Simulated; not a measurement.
Run report: ZrN4H9F, geometry relaxation (part 2 of 2)

ZrN4H9F; RKS PBE/def2-SVP. The input holds or restrains some coordinates. It belongs to a series of runs on one base structure; here: pulled along the bonds that form and break, towards end A.

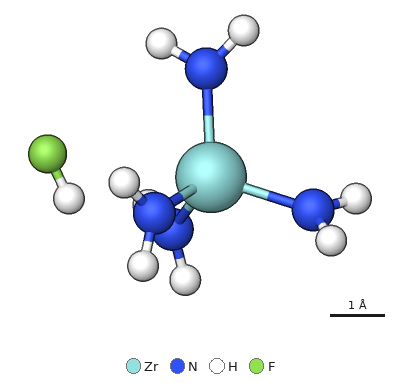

The geometry at step 12 of the log (ball-and-stick view, seen at a tilt).

### Output, continued
```
Atom 8 at    -1.668543     1.911237    -1.164894 Å, force     0.032302     0.018727     0.017253 eV/Å
Atom 9 at    -0.331606     2.709001    -0.580329 Å, force    -0.020196    -0.036267    -0.020331 eV/Å
Atom 10 at    -0.947696    -1.612799    -0.649015 Å, force     0.007377    -0.016545    -0.047782 eV/Å
Atom 11 at    -1.915021    -1.706848    -0.306196 Å, force     0.015317    -0.003244     0.007507 eV/Å
Atom 12 at    -0.722609    -2.402178    -1.263389 Å, force    -0.006130     0.032949     0.031356 eV/Å
Atom 13 at    -2.835227    -0.244320     1.283456 Å, force    -0.351520    -0.037870    -0.352458 eV/Å
Atom 14 at    -2.126483    -0.129625     1.892711 Å, force     0.911597     0.057920     0.367796 eV/Å
Dipole moment:     0.334732     0.093065     0.081254 e Å
```

### Trajectory as extended XYZ (Å, eV, eV/Å), 7 of the 23 frames kept, from step=1 to step=23
```
15
Properties=species:S:1:pos:R:3:forces:R:3 step=1 energy=-10088.11854
Zr    0.0000    0.0000    0.0000   -1.8745  -0.2078  -0.5427
N     0.0000    0.0000    2.5600   -1.7592  -0.9079  -2.7833
H    -0.8770   -0.2713    3.0900    1.8505  -0.2589   1.2932
H     0.8770    0.2713    3.0900   -1.7883   0.1463  -0.2612
N     2.0840    0.0000   -0.7359   -1.8638   0.1254   0.8113
H     2.5823   -0.9180   -0.9166   -0.0877   1.5881   0.0067
H     2.5853    0.9180   -0.9082   -0.0256  -1.6033  -0.0342
N    -1.0409    1.8034   -0.7359    1.7023  -1.1782   0.3461
H    -2.0610    1.7482   -1.0186    1.4542   0.6043   0.4249
H    -0.5204    2.7241   -0.8065   -1.2100  -0.9031  -0.3081
N    -1.0409   -1.8034   -0.7359    1.6772   1.1983   0.1648
H    -1.5759   -2.4197   -0.0595    0.4278   0.6854  -1.4293
H    -1.0055   -2.0526   -1.7656   -0.2511  -0.2733   1.5044
F    -2.1637    0.0069    0.7189    1.6817  -0.3866   3.6163
H    -1.4250    0.0045    1.9368    0.0662   1.3714  -2.8087
15
Properties=species:S:1:pos:R:3:forces:R:3 step=5 energy=-10091.10498
Zr    0.1825   -0.0265    0.0609   -1.8195   0.0132   0.3466
N     0.1862   -0.0583    2.2769   -1.6009  -0.2494   0.4063
H    -0.6690   -0.2448    2.9349    1.4352   0.1734  -1.3639
H     0.8639    0.2626    3.0006   -0.0263  -0.0558  -0.7067
N     2.0776    0.0115   -0.6921   -0.2610   0.0412   0.2675
H     2.5878   -0.8521   -0.9277    0.1301   0.3254  -0.0918
H     2.6023    0.8646   -0.9235    0.1910  -0.2699  -0.1007
N    -0.8932    1.6693   -0.6872    0.2399  -0.3261   0.0981
H    -1.9059    1.7028   -0.9557    0.8303  -0.2128   0.2779
H    -0.5417    2.6441   -0.7919   -0.0947  -0.5126   0.1398
N    -0.8806   -1.6996   -0.6675    0.2453   0.0810   0.1902
H    -1.5130   -2.3216   -0.1138    0.4322   0.5294  -0.2997
H    -0.9701   -2.0079   -1.6608    0.1943   0.2795   0.5842
F    -2.7347   -0.0117    1.1684   -0.5070  -0.2059  -0.3390
H    -1.9739    0.0790    1.6915    0.6112   0.3894   0.5912
15
Properties=species:S:1:pos:R:3:forces:R:3 step=8 energy=-10091.72607
Zr    0.0725   -0.1318    0.0101    0.1657   0.2293   1.1367
N     0.0951   -0.1464    2.1838   -0.4560   0.1504  -0.7433
H    -0.5998   -0.5552    2.8361    0.2765   0.0552  -0.2828
H     0.8008    0.3339    2.7612   -0.0809  -0.0898  -0.1027
N     2.0175    0.0637   -0.6329    0.0363  -0.2062  -0.0607
H     2.6423   -0.7302   -0.8545   -0.1597   0.1851   0.1023
H     2.5052    0.9240   -0.9142   -0.0584  -0.0435  -0.0059
N    -0.8672    1.5783   -0.6578   -0.1482   0.0366  -0.0589
H    -1.8280    1.6082   -1.0296    0.1489  -0.0129   0.0019
H    -0.5398    2.5524   -0.5940   -0.0106  -0.1035   0.0806
N    -0.8308   -1.8038   -0.7230   -0.1871  -0.1654  -0.1933
H    -1.5574   -2.3229   -0.2081    0.0552   0.0502  -0.0902
H    -0.7785   -2.1843   -1.6803    0.0451   0.0136   0.2070
F    -2.7402    0.1851    1.4552   -0.1664  -0.1972  -0.1070
H    -1.9734    0.6404    1.7612    0.5396   0.0981   0.1163
15
Properties=species:S:1:pos:R:3:forces:R:3 step=12 energy=-10091.89205
Zr    0.0587   -0.0922    0.0097   -0.1629   0.0863   1.0699
N     0.1003   -0.0779    2.1854   -0.4369   0.0033  -0.9329
H    -0.3763   -0.7469    2.8104    0.1131   0.0772  -0.1294
H     0.7712    0.4440    2.7618   -0.0036   0.0271  -0.0202
N     1.9756    0.0373   -0.7006    0.2803  -0.2027  -0.0206
H     2.6939   -0.6992   -0.5615   -0.2481   0.3276  -0.0089
H     2.4067    0.8175   -1.2153   -0.0547  -0.1641   0.0195
N    -0.8424    1.6265   -0.6625    0.0305   0.1578   0.0253
H    -1.6897    1.6802   -1.2436    0.0866   0.0119   0.0113
H    -0.6377    2.5800   -0.3238   -0.0593  -0.1708  -0.0324
N    -0.8780   -1.7452   -0.7428   -0.0079  -0.2293  -0.1989
H    -1.7777   -2.0710   -0.3543    0.1006   0.0802  -0.1021
H    -0.5973   -2.3886   -1.5018   -0.0847   0.1653   0.2835
F    -2.7648    0.0898    1.4523   -0.2174  -0.2144  -0.2036
H    -2.0244    0.5572    1.7996    0.6644   0.0446   0.2395
15
Properties=species:S:1:pos:R:3:forces:R:3 step=16 energy=-10091.99150 accepted=F
Zr    0.0121    0.0029    0.0315   -0.0410   0.0869   0.8317
N     0.1199   -0.0460    2.2066   -0.3365   0.0568  -0.4246
H     0.1685   -0.9227    2.7689   -0.0177   0.5887  -0.2412
H     0.4998    0.7370    2.7862   -0.2602  -0.6117  -0.3090
N     1.9281   -0.0440   -0.6908   -0.0071  -0.0545   0.0047
H     2.6848   -0.6305   -0.3170   -0.0010   0.0239   0.0112
H     2.3226    0.5471   -1.4311   -0.0115   0.0006   0.0040
N    -0.7794    1.7428   -0.7162    0.0191   0.0081   0.0353
H    -1.5571    1.8315   -1.3822    0.0009  -0.0019   0.0376
H    -0.5708    2.6858   -0.3589    0.0103  -0.0443  -0.0389
N    -0.9262   -1.6566   -0.7042   -0.0583  -0.1294  -0.0369
H    -1.9251   -1.8131   -0.4946    0.1336   0.0304   0.0117
H    -0.5894   -2.4196   -1.3054   -0.0588   0.1064   0.0688
F    -2.8643   -0.0806    1.3808    0.2811   0.0138   0.0340
H    -2.1055    0.0774    1.9393    0.3471  -0.0738   0.0116
15
Properties=species:S:1:pos:R:3:forces:R:3 step=19 energy=-10092.02194
Zr    0.0494    0.0333    0.0131   -0.0966  -0.0611   0.9557
N     0.1009   -0.0428    2.1908   -0.4891   0.0557  -0.9155
H     0.1640   -0.9114    2.7390    0.0084   0.0457  -0.0394
H     0.3865    0.7269    2.8119   -0.0474  -0.0557  -0.0366
N     1.9596   -0.0379   -0.7156    0.0233  -0.0362   0.0117
H     2.7278   -0.5810   -0.3039    0.0311  -0.0041   0.0005
H     2.3434    0.5212   -1.4852    0.0073   0.0125  -0.0161
N    -0.7512    1.7684   -0.7298   -0.0435   0.0108   0.0079
H    -1.6013    1.8692   -1.2978    0.0112   0.0133   0.0247
H    -0.4370    2.7126   -0.4695    0.0090  -0.0009  -0.0202
N    -0.9418   -1.6207   -0.6467    0.0384  -0.0287  -0.0686
H    -1.9078   -1.7292   -0.3061   -0.0141   0.0030   0.0043
H    -0.7092   -2.3963   -1.2757   -0.0114   0.0270   0.0392
F    -2.8431   -0.2234    1.2993   -0.2633  -0.0604  -0.3105
H    -2.1220   -0.0775    1.8891    0.8365   0.0791   0.3631
15
Properties=species:S:1:pos:R:3:forces:R:3 step=23 energy=-10092.02878
Zr    0.0585    0.0381    0.0009   -0.0579  -0.0724   0.9805
N     0.0972   -0.0381    2.1783   -0.5194   0.0106  -0.9668
H     0.2377   -0.9077    2.7095   -0.0104   0.0306  -0.0154
H     0.2485    0.7438    2.8273    0.0167  -0.0068  -0.0114
N     1.9768   -0.0529   -0.7130    0.0278   0.0088  -0.0242
H     2.7679   -0.5321   -0.2653   -0.0039   0.0138  -0.0163
H     2.3375    0.4549   -1.5310   -0.0169  -0.0264   0.0420
N    -0.7586    1.7809   -0.7059   -0.0248   0.0261   0.0084
H    -1.6685    1.9112   -1.1649    0.0323   0.0187   0.0173
H    -0.3316    2.7090   -0.5803   -0.0202  -0.0363  -0.0203
N    -0.9477   -1.6128   -0.6490    0.0074  -0.0165  -0.0478
H    -1.9150   -1.7068   -0.3062    0.0153  -0.0032   0.0075
H    -0.7226   -2.4022   -1.2634   -0.0061   0.0329   0.0314
F    -2.8352   -0.2443    1.2835   -0.3515  -0.0379  -0.3525
H    -2.1265   -0.1296    1.8927    0.9116   0.0579   0.3678
```

This output came from the following input.

### The input
```yaml
crystal:
  periodic: [false, false, false]
  atoms:
    - { symbol: Zr, position_ang: [0.0, 0.0, 0.0] }
    - { symbol: "N", position_ang: [0.0, 0.0, 2.56] }
    - { symbol: H, position_ang: [-0.877, -0.2713, 3.09] }
    - { symbol: H, position_ang: [0.877, 0.2713, 3.09] }
    - { symbol: "N", position_ang: [2.084, 0.0, -0.7359] }
    - { symbol: H, position_ang: [2.5823, -0.918, -0.9166] }
    - { symbol: H, position_ang: [2.5853, 0.918, -0.9082] }
    - { symbol: "N", position_ang: [-1.0409, 1.8034, -0.7359] }
    - { symbol: H, position_ang: [-2.061, 1.7482, -1.0186] }
    - { symbol: H, position_ang: [-0.5204, 2.7241, -0.8065] }
    - { symbol: "N", position_ang: [-1.0409, -1.8034, -0.7359] }
    - { symbol: H, position_ang: [-1.5759, -2.4197, -0.0595] }
    - { symbol: H, position_ang: [-1.0055, -2.0526, -1.7656] }
    - { symbol: F, position_ang: [-2.1637, 0.0069, 0.7189] }
    - { symbol: H, position_ang: [-1.425, 0.0045, 1.9368] }
basis:
  gaussian: { orbitals: def2-SVP }
hamiltonian:
  xc: pbe
relax:
  f_tol: 0.15
  max_steps: 25
  restrain:
    - { distance: [0, 13], at: 3.18, k: 30.0 }
    - { distance: [14, 1], at: 2.26, k: 30.0 }
    - { distance: [0, 1], at: 2.21, k: 30.0 }
    - { distance: [14, 13], at: 0.92, k: 30.0 }
```

Run as:
```bash
dft run input.yaml --threads 4 --pin off --max-ram 5120MiB --backend cpu --events-out ev --progress --plain --runs-dir out
```

### Key numbers

- outcome: converged under the restraints of the input
- total energy: −10092.0289 eV
- mean-field energy: −10092.0289 eV
- largest force (length of the vector) at the end, held atoms and coordinates included: 1.098 eV/Å
- hardware: 4 threads of Arm Neoverse V2, 24 GiB of memory available, shared host
- wall time: 57 s (CPU time 3.5 min)
- peak memory: 0.21 GiB
